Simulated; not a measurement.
# H on Al(111): change of the work function, part 2 of 4

Aim: the work function of Al(111) at several coverages of H (fcc site), and the dipole that each adsorbate carries.

Plane-wave DFT, PBE, built-in PAW (set soft_1); PAW set soft_1.

So far, work function, upper face (eV): step 2 (the clean slab) 4.02.

## (3) Adsorbate added, k-mesh 4×4×1, coverage 0.111 ML

System of this step: Al36H (H/Al(111)). The cell holds 37 atoms: 36 Al and 1 H. Cell: a = 8.591 Å, b = 8.591 Å, c = 25.557 Å, α = 90.0°, β = 90.0°, γ = 60.0°. Vacuum lies along c.

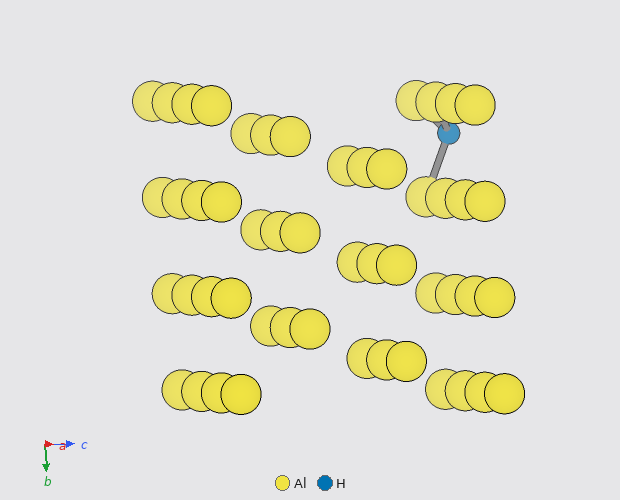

The cell of this step (aluminium yellow, hydrogen blue). Bonds to atoms that aren't drawn are left out. Some periodic images of atoms are drawn too.

The clean slab as it ended is repeated in the plane and the adsorbate is set on one face; the cell's size fixes the coverage, and the k-mesh shrinks with it to keep the sampling density about even. Adsorbate and upper layers relax, since the dipole depends on the height.

Contents of input.yaml:

```yaml
crystal:
  lattice:
    - [8.5913473915, 0.0, 0.0]
    - [4.2956736957, 7.4403250937, 0.0]
    - [0.0, 0.0, 25.5565748902]
  atoms:
    - { symbol: Al, position: [0.0, 0.0, 0.3521598664] }
    - { symbol: Al, position: [0.1111111111, 0.1111111111, 0.4436536836] }
    - { symbol: Al, position: [0.2222222222, 0.2222222222, 0.5330712161] }
    - { symbol: Al, position: [0.0, 0.0, 0.6243628091] }
    - { symbol: Al, position: [0.0, 0.3333333333, 0.3521598664] }
    - { symbol: Al, position: [0.1111111111, 0.4444444444, 0.4436536836] }
    - { symbol: Al, position: [0.2222222222, 0.5555555556, 0.5330712161] }
    - { symbol: Al, position: [0.0, 0.3333333333, 0.6243628091] }
    - { symbol: Al, position: [0.0, 0.6666666667, 0.3521598664] }
    - { symbol: Al, position: [0.1111111111, 0.7777777778, 0.4436536836] }
    - { symbol: Al, position: [0.2222222222, 0.8888888889, 0.5330712161] }
    - { symbol: Al, position: [0.0, 0.6666666667, 0.6243628091] }
    - { symbol: Al, position: [0.3333333333, 0.0, 0.3521598664] }
    - { symbol: Al, position: [0.4444444444, 0.1111111111, 0.4436536836] }
    - { symbol: Al, position: [0.5555555556, 0.2222222222, 0.5330712161] }
    - { symbol: Al, position: [0.3333333333, 0.0, 0.6243628091] }
    - { symbol: Al, position: [0.3333333333, 0.3333333333, 0.3521598664] }
    - { symbol: Al, position: [0.4444444444, 0.4444444444, 0.4436536836] }
    - { symbol: Al, position: [0.5555555556, 0.5555555556, 0.5330712161] }
    - { symbol: Al, position: [0.3333333333, 0.3333333333, 0.6243628091] }
    - { symbol: Al, position: [0.3333333333, 0.6666666667, 0.3521598664] }
    - { symbol: Al, position: [0.4444444444, 0.7777777778, 0.4436536836] }
    - { symbol: Al, position: [0.5555555556, 0.8888888889, 0.5330712161] }
    - { symbol: Al, position: [0.3333333333, 0.6666666667, 0.6243628091] }
    - { symbol: Al, position: [0.6666666667, 0.0, 0.3521598664] }
    - { symbol: Al, position: [0.7777777778, 0.1111111111, 0.4436536836] }
    - { symbol: Al, position: [0.8888888889, 0.2222222222, 0.5330712161] }
    - { symbol: Al, position: [0.6666666667, 0.0, 0.6243628091] }
    - { symbol: Al, position: [0.6666666667, 0.3333333333, 0.3521598664] }
    - { symbol: Al, position: [0.7777777778, 0.4444444444, 0.4436536836] }
    - { symbol: Al, position: [0.8888888889, 0.5555555556, 0.5330712161] }
    - { symbol: Al, position: [0.6666666667, 0.3333333333, 0.6243628091] }
    - { symbol: Al, position: [0.6666666667, 0.6666666667, 0.3521598664] }
    - { symbol: Al, position: [0.7777777778, 0.7777777778, 0.4436536836] }
    - { symbol: Al, position: [0.8888888889, 0.8888888889, 0.5330712161] }
    - { symbol: Al, position: [0.6666666667, 0.6666666667, 0.6243628091] }
    - { symbol: H, position: [0.1111111111, 0.1111111111, 0.6478401336] }
kpoints:
  mp_grid: { grid: [4, 4, 1] }
hamiltonian:
  xc: pbe
  pseudopotentials: { kind: paw, paw: { folder: soft_1 } }
scf:
  occupations: { method: fermi_dirac, width: 0.1 }
  convergence: { dr2_threshold: 1.0e-08 }
efield:
  axis: 3
  dipole_correction: true
  ramp_position: 0.97
  ramp_width: 0.06
relax:
  f_tol: 0.02
  max_steps: 60
  constraints:
    - { sites: [0, 1, 4, 5, 8, 9, 12, 13, 16, 17, 20, 21, 24, 25, 28, 29, 32, 33] }
output:
  write_potential: true
  write_density: true
  volumetric_format: npy
```

On the command line:

```bash
$ dft run input.yaml --threads 2 --pin off --max-ram 4096MiB --backend cpu --events-out ev --progress --plain --runs-dir out
```

Numbers of over 12 decimals in the logs are rounded to 6 here.

Log:

```text
[...]
Crystal: 37 atoms, lattice volume = 1633.638 Å³
Basis set: ecut = 420 eV, 31915 PW (Γ), exchange–correlation on 120×120×360 points (8 copies of the dense FFT grid, shifted against one another)
Bands: 92, of which v1, the nominal top of the filled ones, is band 55 counted from 1 (54 counted from 0)
Symmetry: 6 space group operations
[...]
k-points: 4 of 16 (time reversal used)
[...]
SCF iter   1: F=—  HF=-19364.948748 eV  |F-HF|=—  |Δ(HF+E_count)|=         —  Δρ=1.88e-2  dr2=4.15e1  ethr=3.10e-3  p=0.000 e·Å  D=1.85e-8 V/Å  ΔV_dip=-0.00 eV  dr2_dipole=1.49e-2  V_vac-E_F(+/−)=6.50/6.50 eV  ⟨swp⟩=8.0  Hψ=2128  notcnv=0  defer=5
[...]
SCF iter  10: F=-19358.981599 eV  HF=-19358.981599 eV  |F-HF|=3.25e-9  |Δ(HF+E_count)|=   4.00e-8  Δρ=1.88e-7  dr2=1.36e-9  ethr=9.17e-12  p=0.031 e·Å  D=3.39e-3 V/Å  ΔV_dip=-0.09 eV  dr2_dipole=5.50e-11  V_vac-E_F(+/−)=3.96/4.05 eV  ⟨swp⟩=10.2  Hψ=2314  notcnv=0
SCF 1 converged in 10 iterations: F = -19358.981599 eV  dr2 = 1.36e-9
[...]
relax step   1: F+E_penalty+E_count = -19358.98159873 eV  Δ(F+E_penalty+E_count) = +0.000e0 eV  max|allowed force component| = 9.263e-1 eV/Å  Δτ_max = 0.0000 Å  (10 SCF iters, accepted)
[...]
SCF iter   7: F=-19359.166031 eV  HF=-19359.166031 eV  |F-HF|=2.17e-8  |Δ(HF+E_count)|=   1.23e-7  Δρ=3.78e-7  dr2=6.07e-9  ethr=9.17e-12  p=0.025 e·Å  D=2.81e-3 V/Å  ΔV_dip=-0.07 eV  dr2_dipole=1.48e-10  V_vac-E_F(+/−)=3.97/4.05 eV  ⟨swp⟩=10.8  Hψ=2424  notcnv=0
SCF 2 converged in 7 iterations: F = -19359.166031 eV  dr2 = 6.07e-9
[...]
relax step   2: F+E_penalty+E_count = -19359.16603119 eV  Δ(F+E_penalty+E_count) = -1.844e-1 eV  max|allowed force component| = 3.807e-1 eV/Å  Δτ_max = 0.1123 Å  (7 SCF iters, accepted)
SCF iter   1: F=—  HF=-19359.205072 eV  |F-HF|=—  |Δ(HF+E_count)|=         —  Δρ=2.03e-3  dr2=6.08e-2  ethr=1.05e-3  p=0.025 e·Å  D=2.81e-3 V/Å  ΔV_dip=-0.07 eV  dr2_dipole=9.46e-4  V_vac-E_F(+/−)=3.98/4.05 eV  ⟨swp⟩=4.2  Hψ=853  notcnv=0  defer=22
[...]
SCF iter   7: F=-19359.193264 eV  HF=-19359.193264 eV  |F-HF|=1.25e-8  |Δ(HF+E_count)|=   2.04e-7  Δρ=3.46e-7  dr2=4.65e-9  ethr=9.17e-12  p=0.020 e·Å  D=2.18e-3 V/Å  ΔV_dip=-0.06 eV  dr2_dipole=1.82e-10  V_vac-E_F(+/−)=3.99/4.05 eV  ⟨swp⟩=8.5  Hψ=2546  notcnv=0
SCF 3 converged in 7 iterations: F = -19359.193264 eV  dr2 = 4.65e-9
relax step   3: F+E_penalty+E_count = -19359.19326351 eV  Δ(F+E_penalty+E_count) = -2.723e-2 eV  max|allowed force component| = 1.977e-1 eV/Å  Δτ_max = 0.2000 Å  (7 SCF iters, accepted)
[...]
relax step   4: F+E_penalty+E_count = -19359.20238160 eV  Δ(F+E_penalty+E_count) = -9.118e-3 eV  max|allowed force component| = 3.628e-2 eV/Å  Δτ_max = 0.0233 Å  (6 SCF iters, accepted)
SCF iter   1: F=—  HF=-19359.202827 eV  |F-HF|=—  |Δ(HF+E_count)|=         —  Δρ=7.32e-5  dr2=3.44e-4  ethr=3.76e-6  p=0.018 e·Å  D=2.04e-3 V/Å  ΔV_dip=-0.05 eV  dr2_dipole=2.20e-5  V_vac-E_F(+/−)=4.00/4.05 eV  ⟨swp⟩=2.0  Hψ=679  notcnv=0  defer=22
[...]
SCF iter   5: F=-19359.202747 eV  HF=-19359.202747 eV  |F-HF|=1.86e-8  |Δ(HF+E_count)|=   6.63e-8  Δρ=3.66e-7  dr2=4.56e-9  ethr=9.17e-12  p=0.018 e·Å  D=2.03e-3 V/Å  ΔV_dip=-0.05 eV  dr2_dipole=6.77e-11  V_vac-E_F(+/−)=4.00/4.05 eV  ⟨swp⟩=10.8  Hψ=2396  notcnv=0
SCF 5 converged in 5 iterations: F = -19359.202747 eV  dr2 = 4.56e-9
relax step   5: F+E_penalty+E_count = -19359.20274661 eV  Δ(F+E_penalty+E_count) = -3.650e-4 eV  max|allowed force component| = 1.065e-3 eV/Å  Δτ_max = 0.0064 Å  (5 SCF iters, accepted)
NSCF: frozen V_eff on 4 k-points
[...]
SCF converged after 5 iterations
Free energy (F): -19359.202747 eV
[...]
Internal energy: -19358.651182 eV  (E = F + TS)
E sigma→0 (E₀):  -19358.926964 eV
Entropy (-TS):   -0.551565 eV (-14.907 meV/atom)
Fermi energy:    0.390917 eV
Dipole field:    D = 0.002031 V/Å  (p = 0.018337 e·Å, saw-weighted, corrected)
Work function:   Φ+ = 3.9971 eV   Φ− = 4.0490 eV
[...]
--- Forces (eV/Å), atoms counted from 1 ---
  atom   1  Al     0.01340925     0.00774183    -0.01030219
  atom   2  Al    -0.00000000     0.00000000     0.05180790
  atom   3  Al    -0.00092223    -0.00053245    -0.00002824
  atom   4  Al     0.00012288     0.00007094     0.00063127
  atom   5  Al     0.00000000    -0.01548366    -0.01030219
  atom   6  Al    -0.00754187    -0.06586220    -0.01045359
  atom   7  Al    -0.00077449     0.00044715    -0.00101902
  atom   8  Al     0.00000000    -0.00014188     0.00063127
  atom   9  Al     0.02179001    -0.01258047     0.02051151
  atom  10  Al     0.05326741     0.03946255    -0.01045359
  atom  11  Al    -0.00000000     0.00106489    -0.00002824
  atom  12  Al    -0.00018039     0.00010415    -0.00037551
  atom  13  Al    -0.01340925     0.00774183    -0.01030219
  atom  14  Al    -0.06080927     0.02639965    -0.01045359
  atom  15  Al     0.00000000    -0.00089431    -0.00101902
  atom  16  Al    -0.00012288     0.00007094     0.00063127
  atom  17  Al    -0.00509840    -0.00294356    -0.01794127
  atom  18  Al    -0.00000000     0.00000000     0.05410079
  atom  19  Al     0.00077449     0.00044715    -0.00101902
  atom  20  Al    -0.00048216    -0.00027837    -0.00013956
  atom  21  Al    -0.00000000     0.00588712    -0.01794127
  atom  22  Al    -0.05326741     0.03946255    -0.01045359
  atom  23  Al    -0.00038515     0.00022236    -0.00039553
  atom  24  Al    -0.00000000     0.00055675    -0.00013956
  atom  25  Al    -0.00000000     0.02516094     0.02051151
  atom  26  Al     0.06080927     0.02639965    -0.01045359
  atom  27  Al     0.00092223    -0.00053245    -0.00002824
  atom  28  Al     0.00000000    -0.00020829    -0.00037551
  atom  29  Al     0.00509840    -0.00294356    -0.01794127
  atom  30  Al     0.00754187    -0.06586220    -0.01045359
  atom  31  Al     0.00000000    -0.00044473    -0.00039553
  atom  32  Al     0.00048216    -0.00027837    -0.00013956
  atom  33  Al    -0.02179001    -0.01258047     0.02051151
  atom  34  Al    -0.00000000     0.00000000    -0.01667086
  atom  35  Al     0.00038515     0.00022236    -0.00039553
  atom  36  Al     0.00018039     0.00010415    -0.00037551
  atom  37  H     -0.00000000     0.00000000     0.00065123
  max |Σ_I F_I| component: 8.05e-6 eV/Å
--- Band table (eV) ---
  k-point 0: bands = [... 51 lower, -0.0931, -0.0260, -0.0202, -0.0202, 0.0062, 0.0144, 0.0144, 0.7182, ... 33 higher]
  k-point 1: bands = [... 51 lower, 0.0493, 0.0790, 0.1452, 0.1675, 0.1922, 0.3429, 0.3686, 0.8553, ... 33 higher]
  k-point 2: bands = [... 51 lower, 0.3429, 0.5084, 0.5515, 0.5851, 0.6129, 0.6276, 0.6354, 1.1089, ... 33 higher]
  k-point 3: bands = [... 51 lower, 0.2733, 0.4288, 0.4710, 0.5791, 0.6621, 0.7533, 0.8912, 0.9210, ... 33 higher]
--- Relaxed structure (5 steps of the walk, 5 accepted, 0 SCFs on fresh bases) ---
  F+E_penalty+E_count = -19359.20274661 eV   max|allowed force component| = 1.065e-3 eV/Å
  atoms:
    - { symbol: Al, position: [1.111111328069972e-11, 1.1111113280699718e-11, 0.3521598664] }
    - { symbol: Al, position: [0.111111, 0.111111, 0.443654] }
    - { symbol: Al, position: [0.221369, 0.221369, 0.534179] }
    - { symbol: Al, position: [-0.00397298, -0.00397298, 0.624603] }
    - { symbol: Al, position: [1.1111112030448567e-11, 0.333333, 0.3521598664] }
    - { symbol: Al, position: [0.111111, 0.444444, 0.443654] }
    - { symbol: Al, position: [0.221699, 0.555817, 0.533355] }
    - { symbol: Al, position: [-0.00397298, 0.341279, 0.624603] }
    - { symbol: Al, position: [-2.2222168549745902e-11, 0.666667, 0.3521598664] }
    - { symbol: Al, position: [0.111111, 0.777778, 0.443654] }
    - { symbol: Al, position: [0.221369, 0.890594, 0.534179] }
    - { symbol: Al, position: [-0.000702786, 0.667018, 0.624719] }
    - { symbol: Al, position: [0.333333, 1.1111113280699718e-11, 0.3521598664] }
    - { symbol: Al, position: [0.444444, 0.111111, 0.443654] }
    - { symbol: Al, position: [0.555817, 0.221699, 0.533355] }
    - { symbol: Al, position: [0.341279, -0.00397298, 0.624603] }
    - { symbol: Al, position: [0.333333, 0.333333, 0.3521598664] }
    - { symbol: Al, position: [0.444444, 0.444444, 0.443654] }
    - { symbol: Al, position: [0.555817, 0.555817, 0.533355] }
    - { symbol: Al, position: [0.333116, 0.333116, 0.624216] }
    - { symbol: Al, position: [0.333333, 0.666667, 0.3521598664] }
    - { symbol: Al, position: [0.444444, 0.777778, 0.443654] }
    - { symbol: Al, position: [0.555978, 0.888678, 0.532616] }
    - { symbol: Al, position: [0.333116, 0.667102, 0.624216] }
    - { symbol: Al, position: [0.666667, -2.2222204306928896e-11, 0.3521598664] }
    - { symbol: Al, position: [0.777778, 0.111111, 0.443654] }
    - { symbol: Al, position: [0.890594, 0.221369, 0.534179] }
    - { symbol: Al, position: [0.667018, -0.000702786, 0.624719] }
    - { symbol: Al, position: [0.666667, 0.333333, 0.3521598664] }
    - { symbol: Al, position: [0.777778, 0.444444, 0.443654] }
    - { symbol: Al, position: [0.888678, 0.555978, 0.532616] }
    - { symbol: Al, position: [0.667102, 0.333116, 0.624216] }
    - { symbol: Al, position: [0.666667, 0.666667, 0.3521598664] }
    - { symbol: Al, position: [0.777778, 0.777778, 0.443654] }
    - { symbol: Al, position: [0.888678, 0.888678, 0.532616] }
    - { symbol: Al, position: [0.667018, 0.667018, 0.624719] }
    - { symbol: H, position: [0.111111, 0.111111, 0.660058] }
```

Run time: 2.7 min. Hardware: 2 threads of Arm Neoverse V1, shared host; peak memory 1.9 GiB.

Step by step:

```tsv
step	energy less that of the first step (eV)	largest force component (eV/Å)
1	0.0000	0.9263
2	-0.1844	0.3807
3	-0.2117	0.1977
4	-0.2208	0.0363
5	-0.2211	0.0011
```

The run keeps the 6 symmetry operations that it works with, so distortions that break them were not tested.

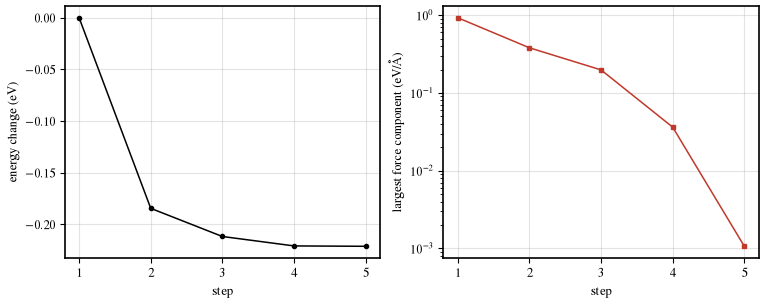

Energy and largest force along the relaxation.

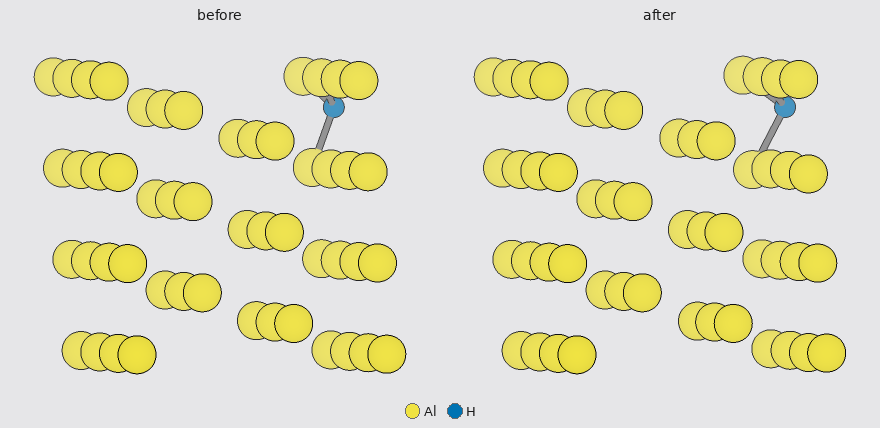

The structure before and after the relaxation, drawn at the same scale. Bonds to atoms that aren't drawn are left out.

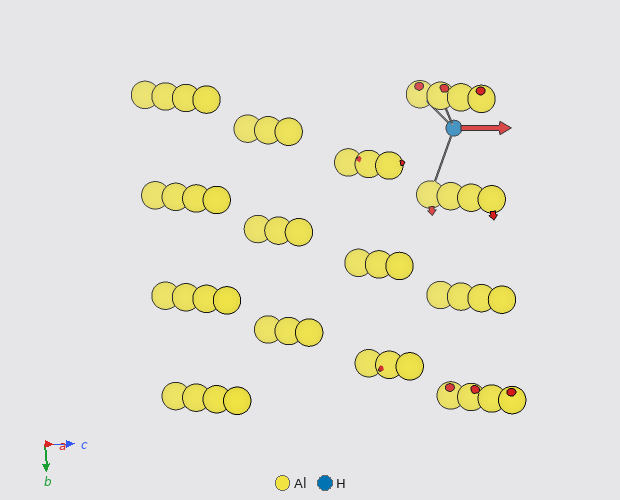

Displacements in the relaxation, exaggerated; the longest in the cell stands for 0.31 Å. Bonds to atoms that aren't drawn are left out. Some periodic images of atoms are drawn too.

The atoms that moved most (Å):

```tsv
atom	dx	dy	dz	length
H37	0.000	0.000	0.312	0.312
Al8	0.000	0.059	0.006	0.059
Al4	-0.051	-0.030	0.006	0.059
Al16	0.051	-0.030	0.006	0.059
Al3	-0.011	-0.006	0.028	0.031
Al11	0.000	0.013	0.028	0.031
Al27	0.011	-0.006	0.028	0.031
Al35	-0.003	-0.002	-0.012	0.012
```

Final coordinates:

```
Al H
1.0
     8.59135    0.00000    0.00000
     4.29567    7.44033    0.00000
     0.00000    0.00000   25.55657
Al H
36 1
Direct
  0.00000 0.00000 0.35216
  0.11111 0.11111 0.44365
  0.22137 0.22137 0.53418
  0.99603 0.99603 0.62460
  0.00000 0.33333 0.35216
  0.11111 0.44444 0.44365
  0.22170 0.55582 0.53335
  0.99603 0.34128 0.62460
  0.00000 0.66667 0.35216
  0.11111 0.77778 0.44365
  0.22137 0.89059 0.53418
  0.99930 0.66702 0.62472
  0.33333 0.00000 0.35216
  0.44444 0.11111 0.44365
  0.55582 0.22170 0.53335
  0.34128 0.99603 0.62460
  0.33333 0.33333 0.35216
  0.44444 0.44444 0.44365
  0.55582 0.55582 0.53335
  0.33312 0.33312 0.62422
  0.33333 0.66667 0.35216
  0.44444 0.77778 0.44365
  0.55598 0.88868 0.53262
  0.33312 0.66710 0.62422
  0.66667 0.00000 0.35216
  0.77778 0.11111 0.44365
  0.89059 0.22137 0.53418
  0.66702 0.99930 0.62472
  0.66667 0.33333 0.35216
  0.77778 0.44444 0.44365
  0.88868 0.55598 0.53262
  0.66710 0.33312 0.62422
  0.66667 0.66667 0.35216
  0.77778 0.77778 0.44365
  0.88868 0.88868 0.53262
  0.66702 0.66702 0.62472
  0.11111 0.11111 0.66006
```

This step gave:

- energy at zero smearing: -19358.9270 eV
- work function, upper face: 3.997 eV
- work function, lower face: 4.049 eV
- dipole along the normal: 0.01834 e·Å
- step between the vacuum levels: -0.05191 eV

Running mean over 2.338 Å of the planar mean; the ramp of the sawtooth is left out. Electron's electrostatic potential energy less the Fermi level against z:

```tsv
z (Å)	electron's electrostatic potential energy less the Fermi level (eV)
4	4.05
6	3.95
8	-0.982
10	-4.07
12	-4.24
14	-4.13
16	-4.01
18	2.92
20	3.99
22	4.00
```

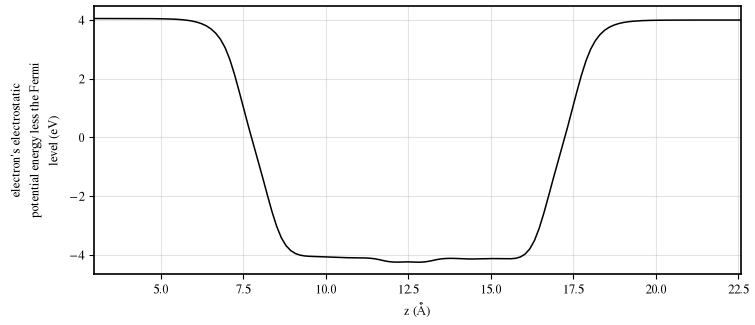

Electron's electrostatic potential energy less the Fermi level, plotted against z.

The relaxation took 5 steps and lowered the energy by 0.22 eV; the largest force on the free atoms ends at 0.0011 eV/Å.

The covered face has 4.00 eV, -0.02 eV against the clean one; the bare back face has moved by +0.03 eV, a measure of how thin the slab is.

(Continued in part 3 of 4.)

[Logs are printed without paths, hosts, clocks, repeated set-up lines and the standing remarks that a program may print on its own settings, such as how far it seeks lower states.]

[Hosts, paths, dates, database ids (printed as entryN), source tags and the programs' standing remarks are cut or masked in the printed files.]

[Maps of the electrostatic potential energy from the program leave out the sawtooth potential of an applied field or a dipole correction, so their vacuum need not be flat; planar profiles and work functions include it.]
